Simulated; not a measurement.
# Calculations on HCl and related structures

## 1. Relaxation

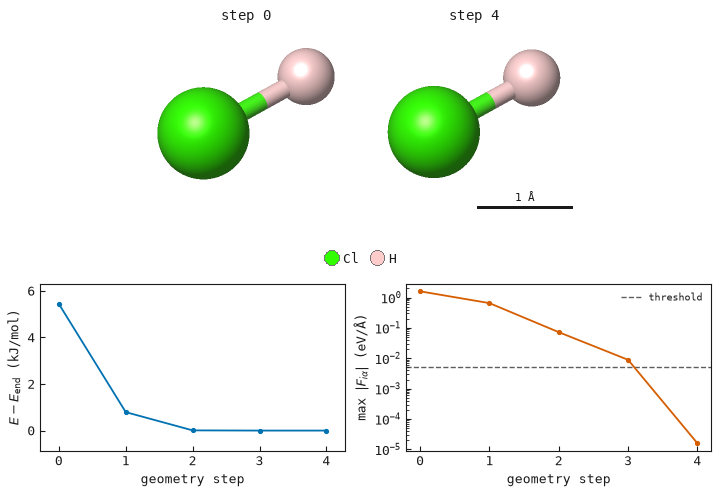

First and last geometry of a relaxation of HCl, with the history of the run. The picture is a ball-and-stick view, seen from a free direction.

It is one of the separated products of a reaction.

Theory: RKS PBE0-D4/def2-TZVP. Set-up: force threshold 0.005 eV/Å; at most 200 steps.

Q: Did the run converge, and what did it change?

A: It converged. The largest moves after the best rigid fit, 0.031 Å, are those of Cl and H atoms. Largest moves by element: Cl 0.031 Å, H 0.031 Å. Some distances before and after: Cl–H 1.341 → 1.279 Å. After 4 geometry steps the energy has fallen by 5.44 kJ/mol. Largest force component: 1.6 eV/Å at the start, under 0.0001 eV/Å at the end. Cost: 0.8 s on 4 threads of Arm Neoverse V2 (shared host).

## 2. Relaxation

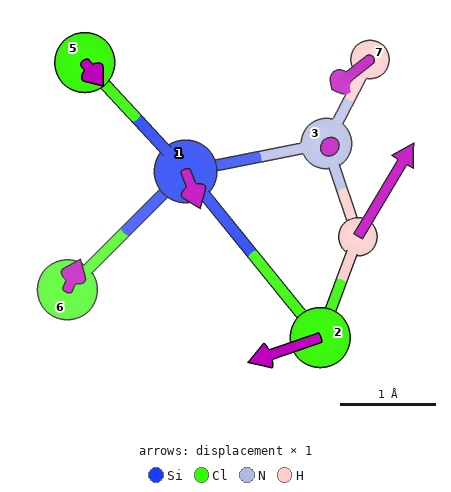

This is a relaxation of SiNH2Cl3 (started from a transition state, displaced along its imaginary mode). The starting structure is drawn; purple arrows show the displacements, at their true length. The two geometries are superimposed by the best rigid fit.

The picture is a ball-and-stick view, seen at a tilt.

Method: RKS PBE0-D4/def2-TZVP.

Input file:
```yaml
crystal:
  periodic: [false, false, false]
  atoms:
    - {symbol: Si, position_ang: [-0.197437, 0.204367, 0.578938]}
    - {symbol: Cl, position_ang: [1.313786, -1.581807, -0.428557]}
    - {symbol: N, position_ang: [-0.562488, 0.310630, -1.006901]}
    - {symbol: H, position_ang: [0.257900, -0.642862, -1.108649]}
    - {symbol: Cl, position_ang: [0.812747, 1.533466, 1.709954]}
    - {symbol: Cl, position_ang: [-1.288786, -0.983684, 1.771946]}
    - {symbol: H, position_ang: [-0.335722, 1.159890, -1.516831]}
basis:
  gaussian: {orbitals: def2-TZVP}
hamiltonian: {xc: pbe0, dispersion: d4}
relax: {f_tol: 0.005, max_steps: 200}
```

Launched with:
```bash
dft run in.yaml --threads 4 --pin off --events-out ev --progress --plain --max-ram 9574MiB
```

### What did the optimiser do to the structure, and how much energy did it gain?

After 16 accepted moves (20 points after the start) the energy has fallen by 2.815 eV. Largest force component: 1.7 eV/Å at the start, 0.0028 eV/Å at the end. The line search rejected the trial steps at points 9, 11, 14, 17 of the run, counted from 0. The atom that moves furthest after the best rigid fit is H4 (1.16 Å). Largest moves by element: H 1.16 Å, Cl 0.85 Å, Si 0.52 Å, N 0.25 Å. Some distances before and after: Cl2–H4 1.568 → 3.178 Å, Si1–Cl2 2.547 → 2.031 Å, Si1–H4 1.942 → 2.362 Å, N3–H4 1.262 → 1.007 Å. Bonds break, among them: Cl2–H4 (1.57 → 3.18 Å). Bond angles that change, for instance: Si1–N3–H4 83.3° → 120.8°, Cl2–Si1–N3 78.1° → 108.2°, Cl2–Si1–Cl6 98.2° → 111.2°.

## 3. Reaction

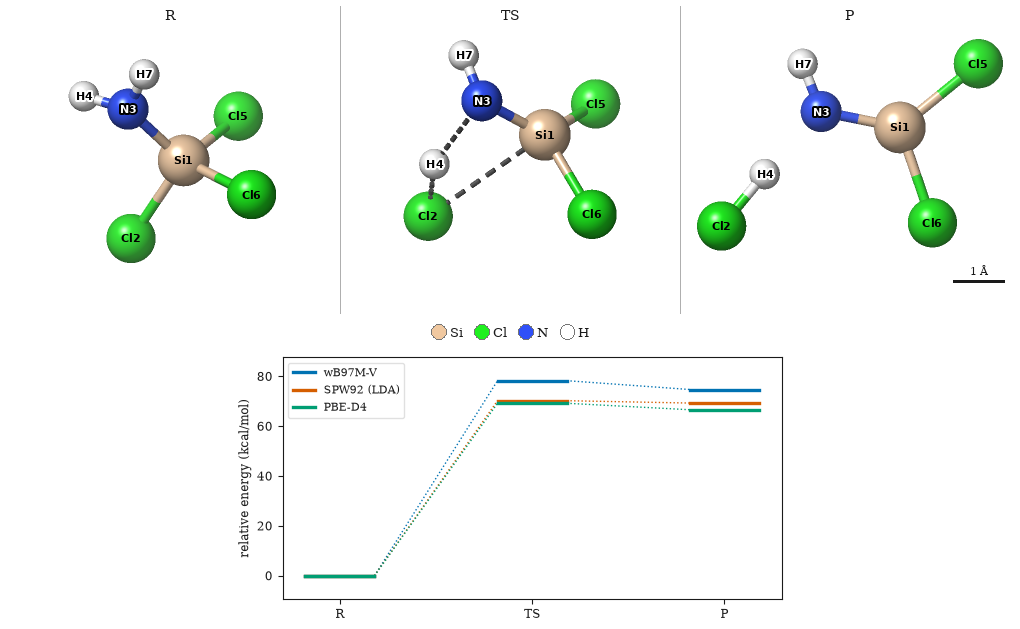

A reaction step of SiNH2Cl3, with its energy diagram. Style: ball-and-stick. Shown from a free direction. Dashed sticks mark bonds that form or break.

Stationary points at PBE0-D4/def2-TZVP, single-point energies with wB97M-V, SPW92 (LDA), PBE-D4 (def2-TZVPP where no basis is named). The energies are electronic, without zero-point or thermal terms, and both ends are the minima reached downhill from the saddle, with any fragments still in contact.

Q: What happens, and what does it cost?

A: Counted by bonded pieces, R holds SiH₂NCl₃ and P holds HCl + SiHNCl₂. From R over the saddle to P, a bond forms: Cl2–H4 (3.18 → 1.36 → 1.34 Å). Bonds break: Si1–Cl2 (2.03 → 2.94 → 4.04 Å), N3–H4 (1.01 → 1.72 → 1.68 Å). The saddle has one imaginary mode, 156i cm⁻¹. With wB97M-V the barrier is 78.3 kcal/mol from R and 3.5 kcal/mol from P, and P lies 74.7 kcal/mol above R. By Pauling bond orders of the changing bonds the saddle lies closer to P, the higher end, as Hammond's postulate suggests.

```
      level  barrier from R (kcal/mol)  barrier from P (kcal/mol)  P less R (kcal/mol)
    wB97M-V                       78.3                        3.5                 74.7
SPW92 (LDA)                       70.3                        0.9                 69.3
     PBE-D4                       69.2                        2.6                 66.6
```
